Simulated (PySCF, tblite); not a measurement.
# C4H12GaGeN: geometry, infrared bands and NMR shifts

Wanted: the infrared bands and NMR shifts of C4H12GaGeN (`CC#[N+][GaH2-][C@@H](C)[GeH3]`), by calculation.

Computed with tblite 0.8.0 and PySCF 2.14.0, with density-fitted response routines of our own, on a single molecule in the gas phase. Atoms are numbered from 0 throughout.

### Step 1. The starting structure

19 atoms, charge 0, multiplicity 1; geometry from: force field or distance geometry start.

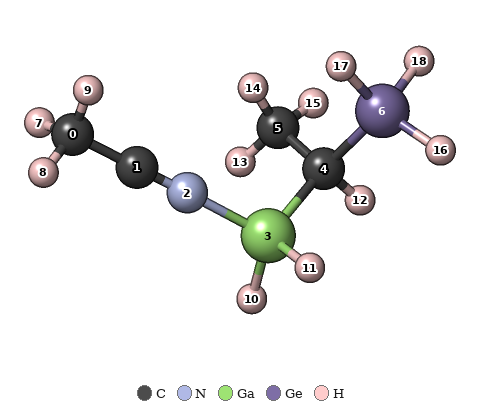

The starting geometry (carbon dark grey, nitrogen light blue, gallium green, germanium purple, hydrogen pink), atoms numbered.

### Step 2. Optimising the geometry with GFN2-xTB

Job settings and geometry (Å):

```
{"job": {"kind": "relax", "xc": "GFN2-xTB", "basis": "xTB"}, "charge": 0, "multiplicity": 1}
C      3.775900    -0.530100    -0.288600
C      2.462800     0.167200    -0.162700
N      1.446900     0.702800    -0.042200
Ga    -0.196700     1.610600     0.128900
C     -1.679800     0.357200    -0.252700
C     -1.363600    -0.480500    -1.483500
Ge    -2.239800    -0.713200     1.251700
H      3.939300    -0.791500    -1.344500
H      4.598300     0.183100    -0.015700
H      3.755800    -1.376500     0.411500
H     -0.325300     2.823700    -0.927100
H     -0.307100     2.271200     1.596400
H     -2.577200     1.003000    -0.498300
H     -0.931400     0.149100    -2.300200
H     -0.681100    -1.279700    -1.149100
H     -2.326400    -0.927900    -1.792200
H     -2.878100     0.104800     2.392100
H     -1.106800    -1.616000     1.767400
H     -3.375700    -1.647900     0.716400
```

Run with:

```console
> OMP_NUM_THREADS=1 python probes_run.py task.json out
```

One launch serves the whole session: the jobs run in the order shown.

Log:

```text
step      E/eV     max force
  0    -561.58785    2.237
  1    -561.80237    1.696
  2    -561.83659    6.353
  3    -561.98927    2.556
  4    -562.03381    0.688
  5    -562.06596    0.454
  6    -562.11313    0.831
  7    -562.13198    0.536
  8    -562.15332    0.278
  9    -562.16958    0.422
 10    -562.18431    0.486
 11    -562.19350    0.259
 12    -562.20159    0.242
 13    -562.21032    0.324
 14    -562.21789    0.334
 15    -562.22268    0.182
 16    -562.22573    0.141
 17    -562.22839    0.178
 18    -562.23096    0.202
 19    -562.23282    0.119
 20    -562.23397    0.089
 21    -562.23494    0.120
 22    -562.23622    0.150
 23    -562.23777    0.116
 24    -562.23915    0.099
 25    -562.24010    0.068
 26    -562.24080    0.076
 27    -562.24147    0.075
 28    -562.24227    0.072
 29    -562.24312    0.066
 30    -562.24395    0.080
 31    -562.24482    0.082
 32    -562.24588    0.100
 33    -562.24722    0.114
 34    -562.24870    0.110
 35    -562.25003    0.091
 36    -562.25095    0.072
 37    -562.25160    0.062
 38    -562.25224    0.053
 39    -562.25305    0.076
 40    -562.25399    0.082
 41    -562.25484    0.087
 42    -562.25543    0.070
 43    -562.25583    0.045
 44    -562.25611    0.044
 45    -562.25632    0.031
 46    -562.25646    0.027
 47    -562.25659    0.027
 48    -562.25674    0.036
 49    -562.25694    0.034
 50    -562.25714    0.034
 51    -562.25733    0.035
 52    -562.25755    0.048
 53    -562.25784    0.054
 54    -562.25820    0.055
 55    -562.25862    0.050
 56    -562.25911    0.061
 57    -562.25977    0.090
 58    -562.26076    0.105
 59    -562.26205    0.101
 60    -562.26328    0.083
 61    -562.26417    0.077
 62    -562.26490    0.070
 63    -562.26570    0.072
 64    -562.26650    0.062
 65    -562.26706    0.046
 66    -562.26734    0.033
 67    -562.26751    0.034
 68    -562.26764    0.028
 69    -562.26775    0.031
 70    -562.26782    0.027
 71    -562.26789    0.023
 72    -562.26795    0.032
 73    -562.26805    0.034
 74    -562.26815    0.024
 75    -562.26825    0.026
 76    -562.26837    0.026
 77    -562.26851    0.037
 78    -562.26866    0.034
 79    -562.26879    0.023
 80    -562.26891    0.027
 81    -562.26909    0.038
 82    -562.26936    0.058
 83    -562.26968    0.053
 84    -562.26995    0.036
 85    -562.27013    0.037
 86    -562.27028    0.046
 87    -562.27049    0.061
 88    -562.27074    0.052
 89    -562.27100    0.056
 90    -562.27125    0.057
 91    -562.27156    0.063
 92    -562.27201    0.091
 93    -562.27260    0.091
 94    -562.27321    0.056
 95    -562.27373    0.060
 96    -562.27418    0.056
 97    -562.27468    0.060
 98    -562.27524    0.054
 99    -562.27578    0.072
100    -562.27621    0.067
101    -562.27680    0.057
102    -562.27735    0.053
103    -562.27772    0.046
104    -562.27806    0.036
105    -562.27842    0.045
106    -562.27865    0.078
107    -562.27896    0.052
108    -562.27924    0.044
109    -562.27980    0.051
110    -562.28023    0.065
111    -562.28080    0.075
112    -562.28110    0.040
113    -562.28125    0.032
114    -562.28136    0.063
115    -562.28153    0.053
116    -562.28220    0.041
117    -562.28273    0.042
118    -562.28350    0.044
119    -562.28396    0.035
120    -562.28423    0.033
121    -562.28442    0.030
122    -562.28459    0.065
123    -562.28477    0.027
124    -562.28490    0.027
125    -562.28512    0.045
126    -562.28537    0.061
127    -562.28584    0.089
128    -562.28636    0.088
129    -562.28680    0.067
130    -562.28711    0.035
131    -562.28739    0.040
132    -562.28768    0.139
133    -562.28815    0.071
134    -562.28873    0.052
135    -562.28961    0.047
136    -562.28996    0.056
137    -562.29054    0.053
138    -562.29082    0.109
139    -562.29112    0.053
140    -562.29130    0.038
141    -562.29156    0.095
142    -562.29172    0.042
143    -562.29205    0.037
144    -562.29254    0.042
145    -562.29318    0.044
146    -562.29374    0.059
147    -562.29430    0.073
148    -562.29446    0.157
149    -562.29502    0.061
150    -562.29526    0.058
151    -562.29551    0.048
152    -562.29565    0.036
153    -562.29583    0.031
154    -562.29598    0.026
155    -562.29611    0.021
156    -562.29622    0.019
157    -562.29632    0.024
158    -562.29638    0.020
159    -562.29642    0.014
160    -562.29646    0.016
161    -562.29649    0.012
162    -562.29652    0.010
163    -562.29655    0.012
164    -562.29659    0.018
165    -562.29663    0.019
166    -562.29667    0.017
167    -562.29672    0.015
168    -562.29677    0.020
169    -562.29683    0.029
170    -562.29689    0.034
171    -562.29695    0.038
172    -562.29701    0.032
173    -562.29708    0.025
174    -562.29715    0.018
175    -562.29722    0.017
176    -562.29726    0.013
177    -562.29730    0.021
178    -562.29733    0.011
179    -562.29737    0.015
180    -562.29740    0.012
181    -562.29743    0.010
182    -562.29745    0.006
```

Along the way: (not every step is listed)

| step | energy from step 0 (eV) | largest force (eV/Å) |
| --- | --- | --- |
| 0 | 0.0000 | 2.2366 |
| 1 | -0.2145 | 1.6963 |
| 2 | -0.2487 | 6.3530 |
| 3 | -0.4014 | 2.5555 |
| 4 | -0.4460 | 0.6879 |
| 5 | -0.4781 | 0.4542 |
| 6 | -0.5253 | 0.8308 |
| 7 | -0.5441 | 0.5362 |
| 8 | -0.5655 | 0.2777 |
| 24 | -0.6513 | 0.0987 |
| 40 | -0.6661 | 0.0822 |
| 56 | -0.6713 | 0.0608 |
| 72 | -0.6801 | 0.0318 |
| 88 | -0.6829 | 0.0522 |
| 104 | -0.6902 | 0.0363 |
| 120 | -0.6964 | 0.0328 |
| 136 | -0.7021 | 0.0557 |
| 152 | -0.7078 | 0.0361 |
| 168 | -0.7089 | 0.0197 |
| 177 | -0.7094 | 0.0207 |
| 178 | -0.7095 | 0.0110 |
| 179 | -0.7095 | 0.0153 |
| 180 | -0.7096 | 0.0119 |
| 181 | -0.7096 | 0.0102 |
| 182 | -0.7096 | 0.0062 |

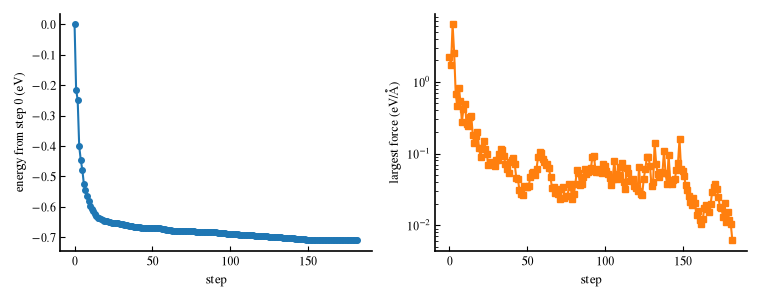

Energy and largest force along the relaxation.

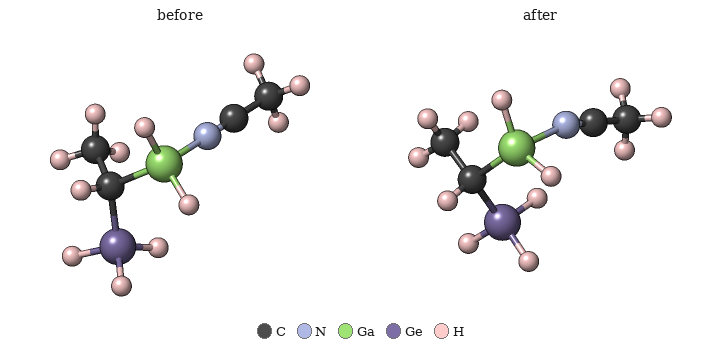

Before and after, at one scale.

Close pairs (by a distance rule), those that changed most:

| bond | before (Å) | after (Å) | change (Å) |
| --- | --- | --- | --- |
| N2–Ga3 | 1.885 | 2.020 | +0.135 |
| C0–C1 | 1.492 | 1.423 | -0.069 |
| Ga3–H10 | 1.613 | 1.548 | -0.066 |
| Ga3–H11 | 1.613 | 1.552 | -0.061 |
| Ge6–H18 | 1.565 | 1.507 | -0.058 |
| Ga3–C4 | 1.979 | 2.033 | +0.054 |
| Ge6–H16 | 1.542 | 1.498 | -0.043 |
| C4–Ge6 | 1.929 | 1.968 | +0.038 |

The final coordinates are the input of the step that follows.

### Step 3. Harmonic vibrations with GFN2-xTB

Job settings and geometry (Å):

```
{"job": {"kind": "ir", "xc": "GFN2-xTB", "basis": "xTB"}, "charge": 0, "multiplicity": 1}
C      3.230024    -0.729448     0.341646
C      2.196932     0.202224     0.039890
N      1.369177     0.956601    -0.213301
Ga    -0.378743     1.968939    -0.237076
C     -1.725239     0.446252    -0.279163
C     -1.744640    -0.171220    -1.681016
Ge    -1.400176    -0.941277     1.077564
H      3.604806    -1.173451    -0.580619
H      4.044501    -0.219352     0.856119
H      2.829641    -1.513131     0.985609
H     -0.141257     2.722596    -1.567646
H     -0.073562     2.751235     1.068009
H     -2.726343     0.844403    -0.056195
H     -1.939384     0.599140    -2.433131
H     -0.776690    -0.623484    -1.914099
H     -2.511000    -0.945948    -1.775956
H     -1.414845    -0.467753     2.499062
H     -0.061416    -1.624682     0.899975
H     -2.391589    -2.072394     0.978030
```

Log:

```text
mode    cm-1     km/mol
  1     -21.3      0.77
  2       9.4      3.94
  3      37.2      5.10
  4      55.2      1.36
  5      82.4      0.88
  6     113.2      2.45
  7     124.9      0.53
  8     181.6      2.88
  9     191.6      1.66
 10     202.1      8.56
 11     229.4      3.32
 12     354.0      1.28
 13     355.7      3.14
 14     392.0     30.86
 15     399.2     47.43
 16     474.8     71.99
 17     494.1     57.21
 18     515.2      2.29
 19     585.2    490.28
 20     632.6    146.43
 21     710.3    464.30
 22     789.3    380.24
 23     847.7     95.22
 24     883.2    144.31
 25     949.8     24.16
 26     983.3     25.46
 27     986.5     19.35
 28    1006.3     32.71
 29    1009.9     18.59
 30    1044.3     16.23
 31    1085.9     18.43
 32    1241.5     14.33
 33    1355.1     56.77
 34    1389.6     18.88
 35    1390.5     19.36
 36    1409.1      0.77
 37    1490.0      1.27
 38    1491.0      2.29
 39    1667.7    185.20
 40    1736.9    557.97
 41    1876.0    274.38
 42    1962.8    562.36
 43    2031.4    473.53
 44    2356.7    152.47
 45    2834.2     57.60
 46    2937.7     65.60
 47    2942.2     44.56
 48    2958.1     22.92
 49    3008.8      1.04
 50    3012.9      0.51
 51    3014.8      1.94
```

The strongest bands and the atoms that carry them (share of the mass-weighted mode):

| cm⁻¹ | km/mol | atoms |
| --- | --- | --- |
| 585 | 490.3 | H11 41 %, H10 31 %, C4 10 % |
| 710 | 464.3 | H10 50 %, H11 41 % |
| 789 | 380.2 | H16 34 %, H18 29 %, H17 27 % |
| 1668 | 185.2 | H11 66 %, H10 33 % |
| 1737 | 558.0 | H10 66 %, H11 32 % |
| 1876 | 274.4 | H17 67 %, H18 22 % |
| 1963 | 562.4 | H18 67 %, H17 28 % |
| 2031 | 473.5 | H16 86 % |

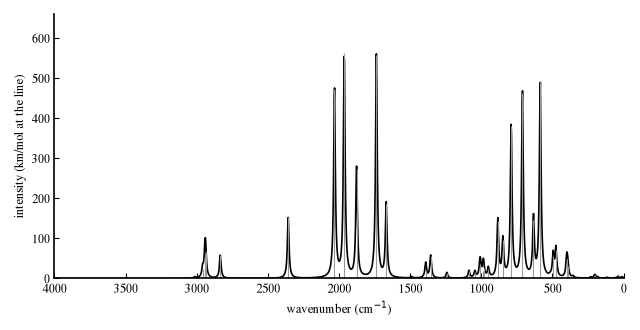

The infrared spectrum from these modes, unscaled. Lines are broadened to a width of 14 cm⁻¹ (Lorentzian).

### Step 4. Nuclear shieldings: PBE0/pcSseg-1

Settings changed since step 3:

```diff
@@ -1,2 +1,2 @@
-{"job": {"kind": "ir", "xc": "GFN2-xTB", "basis": "xTB"}, "charge": 0, "multiplicity": 1}
+{"job": {"kind": "nmr", "xc": "PBE0", "basis": "pcSseg-1"}, "charge": 0, "multiplicity": 1}
 C      3.230024    -0.729448     0.341646
```

Method: GIAO PBE0/pcSseg-1 NMR shielding, non-relativistic, gas phase.

Log:

```text
coarse grid: 70336 points
cycle   1  E = -4214.8429266584  dE = -7.128e-01  |g| = 1.310e+00  |ddm| = 4.014e+00
cycle   2  E = -4214.6554286374  dE =  1.875e-01  |g| = 1.593e+00  |ddm| = 1.483e+00
cycle   3  E = -4214.9550975016  dE = -2.997e-01  |g| = 4.306e-01  |ddm| = 1.071e+00
cycle   4  E = -4214.9915598068  dE = -3.646e-02  |g| = 1.323e-01  |ddm| = 2.911e-01
cycle   5  E = -4214.9944704081  dE = -2.911e-03  |g| = 3.108e-02  |ddm| = 9.338e-02
cycle   6  E = -4214.9946904033  dE = -2.200e-04  |g| = 6.875e-03  |ddm| = 3.178e-02
cycle   7  E = -4214.9947008682  dE = -1.046e-05  |g| = 1.762e-03  |ddm| = 7.834e-03
cycle   8  E = -4214.9947013329  dE = -4.647e-07  |g| = 4.730e-04  |ddm| = 1.468e-03
final grid: 146616 points
cycle   9  E = -4214.9945411451  dE = -1.087e-07  |g| = 7.785e-04  |ddm| = 3.276e-03
cycle  10  E = -4214.9945408327  dE =  3.123e-07  |g| = 1.478e-03  |ddm| = 1.355e-03
cycle  11  E = -4214.9945412442  dE = -4.114e-07  |g| = 2.540e-04  |ddm| = 8.641e-04
cycle  12  E = -4214.9945412553  dE = -1.111e-08  |g| = 2.203e-05  |ddm| = 1.575e-04
cycle  13  E = -4214.9945412554  dE = -9.641e-11  |g| = 1.223e-05  |ddm| = 3.497e-05
converged SCF energy = -4214.9945412554

GIAO shielding tensors (ppm)
atom      isotropic    diamagn.    paramagn.     s11        s22        s33       span
  0 C      185.813     249.585     -63.772    176.774    178.445    202.221     25.447
  1 C       56.575     273.059    -216.484    -53.919    -48.570    272.216    326.135
  2 N       19.237     338.846    -319.610   -131.672   -129.520    318.902    450.574
  3 Ga    1481.547    2637.710   -1156.163   1399.477   1473.017   1572.148    172.671
  4 C      183.844     254.372     -70.529    173.452    186.411    191.668     18.215
  5 C      166.097     247.741     -81.644    150.174    162.494    185.623     35.449
  6 Ge    1547.818    2758.394   -1210.576   1442.711   1478.022   1722.721    280.009
  7 H       29.401      26.949       2.451     24.492     27.024     36.685     12.193
  8 H       29.415      24.868       4.547     24.289     26.844     37.110     12.821
  9 H       29.152      30.026      -0.874     23.447     28.784     35.225     11.778
 10 H       27.735      29.283      -1.548     21.431     23.030     38.743     17.313
 11 H       27.419      29.270      -1.851     21.260     22.804     38.194     16.935
 12 H       31.255      32.133      -0.878     26.566     28.197     39.003     12.437
 13 H       29.736      29.926      -0.190     24.154     27.457     37.597     13.443
 14 H       30.526      32.856      -2.330     26.160     29.374     36.044      9.884
 15 H       30.036      30.307      -0.271     24.254     27.874     37.981     13.727
 16 H       28.004      31.367      -3.364     21.261     22.733     40.017     18.756
 17 H       28.632      34.282      -5.650     21.578     25.416     38.903     17.325
 18 H       28.054      31.061      -3.007     21.418     22.417     40.327     18.909
```

Run time: 1.7 min. Hardware: 1 thread of Arm Neoverse N1, shared host; peak memory 1.1 GiB.

Shifts follow as δ = σ(reference) − σ, with reference shieldings (ppm) from runs at the same level and on the same kind of geometry: 1H TMS 31.72, 13C TMS 186.9, 15N NH3 267.7, 73Ge GeMe4 1331. The references are single molecules in the gas phase, so shifts against H2O, NH3, PH3, H3PO4 or CFCl3 are not on the usual liquid scales and can be off by tens of ppm. Atoms listed in one row are averaged.

| atoms | environment | σ (ppm) | δ (ppm) |
| --- | --- | --- | --- |
| C1 | nitrilium-type carbon | 56.6 | 130.3 |
| C5 | methyl carbon | 166.1 | 20.8 |
| C4 | sp3 CH bonded to Ga and Ge | 183.8 | 3.1 |
| C0 | methyl carbon α to a nitrile | 185.8 | 1.1 |
| H11 | hydrogen on a Ga bonded to C, N | 27.42 | 4.30 |
| H10 | hydrogen on a Ga bonded to C, N | 27.73 | 3.98 |
| H16, H17, H18 | hydrogen on a germanium bonded to C | 28.23 | 3.49 |
| H7, H8, H9 | hydrogen on a methyl carbon α to a nitrile | 29.32 | 2.39 |
| H13, H14, H15 | hydrogen on a methyl carbon | 30.10 | 1.62 |
| H12 | hydrogen on an sp3 CH bonded to Ga and Ge | 31.26 | 0.46 |
| N2 | donor nitrogen of a Lewis adduct | 19.2 | 248.5 |
| Ga3 | Ga bonded to C, N, 2 H | 1482 | – |
| Ge6 | germanium bonded to C, 3 H | 1548 | -217 |

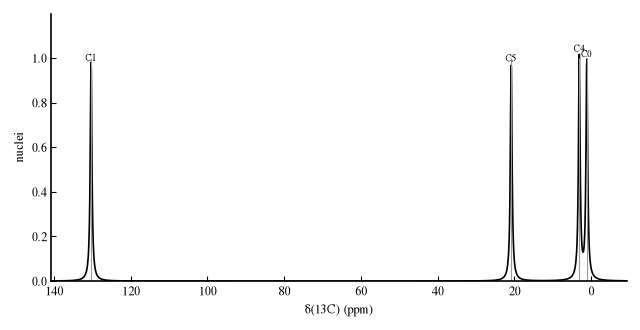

13C lines at the computed shifts, without couplings. Lines are broadened to a width of 0.52 ppm (Lorentzian).

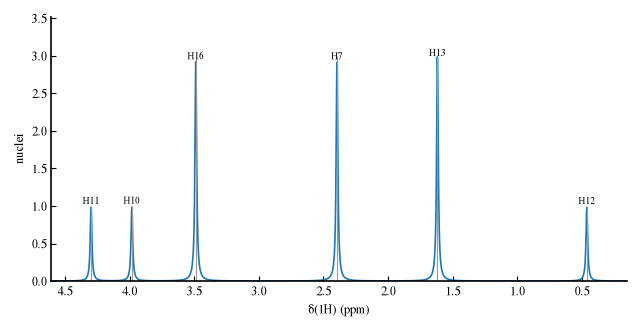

1H lines at the computed shifts, without couplings. Lines are broadened to a width of 0.02 ppm (Lorentzian).

Charges from the same density, by scheme (e):

| atoms | Mulliken | IAO | Hirshfeld | ESP fit |
| --- | --- | --- | --- | --- |
| C0 | -0.19 | -0.46 | -0.06 | -0.56 |
| C1 | 0.20 | 0.25 | 0.18 | 0.49 |
| N2 | -0.47 | -0.14 | -0.09 | -0.32 |
| Ga3 | 0.67 | 0.38 | 0.27 | 0.40 |
| C4 | -0.89 | -0.59 | -0.21 | -0.11 |
| C5 | -0.21 | -0.40 | -0.13 | -0.32 |
| Ge6 | 0.27 | 0.46 | 0.26 | 0.12 |

Mulliken charges:

C0 -0.19; C1 0.20; N2 -0.47; Ga3 0.67; C4 -0.89; C5 -0.21; Ge6 0.27; H7 0.18; H8 0.18; H9 0.19; H10 -0.16; H11 -0.15; H12 0.15; H13 0.13; H14 0.10; H15 0.11; H16 -0.02; H17 -0.09; H18 -0.02

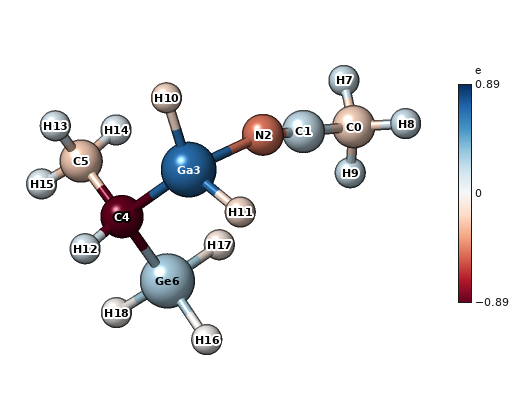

Mulliken charges, as colours on the atoms.

Mayer bond orders: C0–C1 1.07, C1–N2 2.77, N2–Ga3 0.25, Ga3–C4 0.70, C4–C5 1.00, C4–Ge6 0.96.

### Step 5. What came out

```
                                                              quantity                                   value
                             strongest single infrared mode (GFN2-xTB)                   1963 cm⁻¹, 562 km/mol
                                          zero-point energy (GFN2-xTB)                           82.7 kcal/mol
                                13C shifts against TMS (PBE0/pcSseg-1)               130.3, 20.8, 3.1, 1.1 ppm
1H shifts against TMS (PBE0/pcSseg-1, means over atoms taken as alike)  4.30, 3.98, 3.49, 2.39, 1.62, 0.46 ppm
                                15N shifts against NH3 (PBE0/pcSseg-1)                               248.5 ppm
                             73Ge shifts against GeMe4 (PBE0/pcSseg-1)                                -217 ppm
                                      shieldings of Ga (PBE0/pcSseg-1)                          Ga3 1481.5 ppm
```

The optimisation took 182 steps and gained 0.710 eV; among the close pairs (by a distance rule), N2–Ga3 changed most, from 1.885 to 2.020 Å. The lowest mode is imaginary (21i cm⁻¹), so the xTB geometry is not a minimum. The strongest single mode, at 1963 cm⁻¹, moves mainly H18. GFN2-xTB is a fitted tight-binding method: band positions and strengths are rough. Its intensities can rank the bands wrongly. At PBE0/pcSseg-1: The largest span, 451 ppm, is at N2, where the paramagnetic term is -320 ppm. Spin-orbit coupling is left out, which matters for shieldings and couplings at and beside the heavy atoms.
